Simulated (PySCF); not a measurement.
## Electronic structure of C4H2Al2Cl4 ((Cl2Al-mu-CCH)2) in real space

```yaml
atoms:
  - { symbol: Al, position_ang: [-0.5122, 1.1774, 0.5985] }
  - { symbol: Cl, position_ang: [0.6965, 2.3203, 1.8756] }
  - { symbol: Cl, position_ang: [-2.4813, 1.7500, 0.1552] }
  - { symbol: C, position_ang: [-0.4952, -0.7912, 1.1863] }
  - { symbol: C, position_ang: [-0.9166, -1.5029, 2.0926] }
  - { symbol: Al, position_ang: [0.5291, -1.1463, -0.5605] }
  - { symbol: Cl, position_ang: [2.4935, -1.7345, -0.1175] }
  - { symbol: Cl, position_ang: [-0.6785, -2.2875, -1.8401] }
  - { symbol: C, position_ang: [0.5116, 0.8276, -1.1449] }
  - { symbol: C, position_ang: [0.9380, 1.4459, -2.1151] }
  - { symbol: H, position_ang: [-1.2829, -2.1349, 2.8871] }
  - { symbol: H, position_ang: [1.3136, 1.9933, -2.9661] }
```

Geometry: PBE0-D3(BJ)/def2-SVP.

Level of theory: PBE0/pcSseg-1 Al:pcSseg-2, SCF density, gas phase, non-relativistic (PySCF 2.14.0).

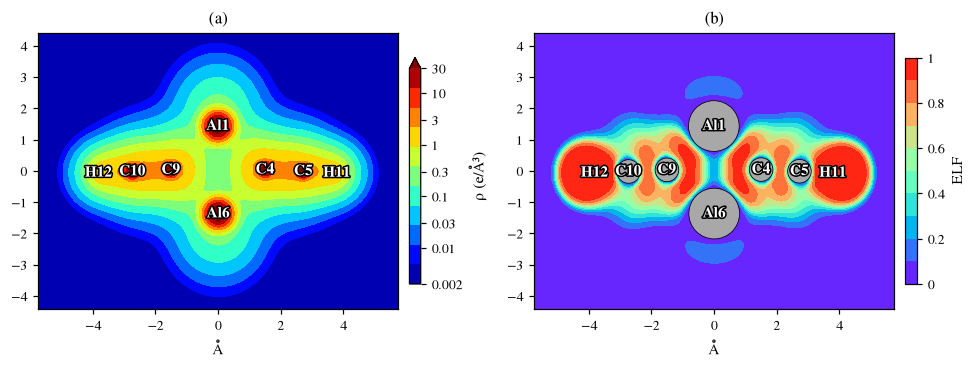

Figure 1. (a) electron density; (b) electron localisation function on the plane of atoms Al1, C4 and Al6. Grey discs cover the atomic cores in the ELF map.

### Read the bonding off the picture.

The section cuts through Al, C and H sites.
C–C (1.23 Å): the density is about 2.7 e/Å³ at the midpoint; the ELF peaks at about 0.85 between the atoms; a multiple bond.
C–Al (2.05 Å): ρ at the midpoint is about 0.53 e/Å³; the ELF peaks at about 0.95 between the atoms; a shared but strongly polarised pair.
C–H (1.08 Å): ρ is about 2.1 e/Å³ halfway; the ELF climbs to about 1 towards the hydrogen, as it does in any bond to H (an ordinary covalent bond to hydrogen).

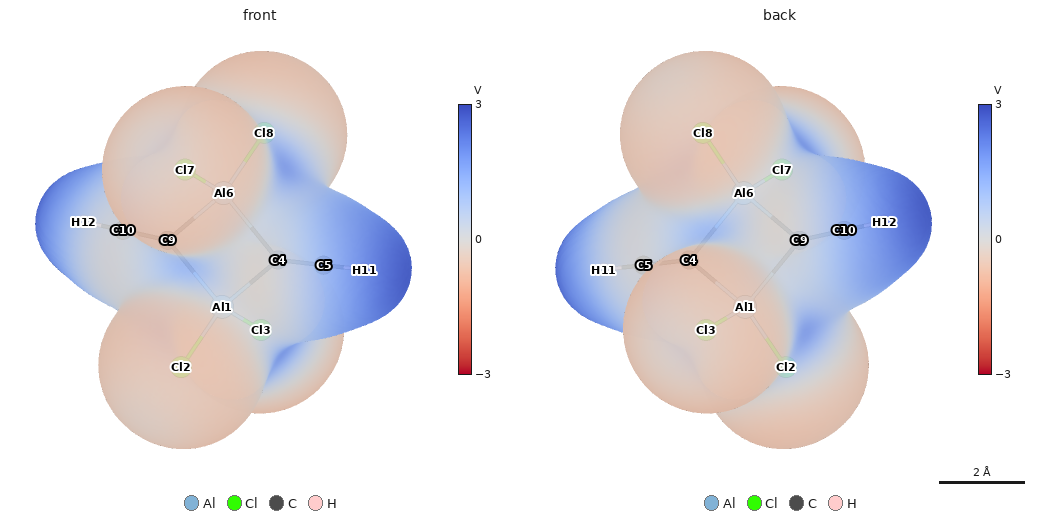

Figure 2. The molecular electrostatic potential painted on the density surface at 0.002 e/bohr³, seen from the front and from behind; red is negative and blue positive.

### Which sites attract a positive test charge, and which a negative one?

A positive charge is drawn to the negative regions and a negative charge to the positive ones. The most negative region (about −0.6 V) lies over Cl2, Cl3, Cl7 and Cl8, the most positive (about +2.7 V) over H11 and H12.

Run time: the PBE0/pcSseg-1 Al:pcSseg-2 NMR shielding run behind this (12 atoms in its input) took 82 s of wall time on one thread of Arm Neoverse V1, with a peak memory of 1.5 GiB. The host was shared, so the time is rough.
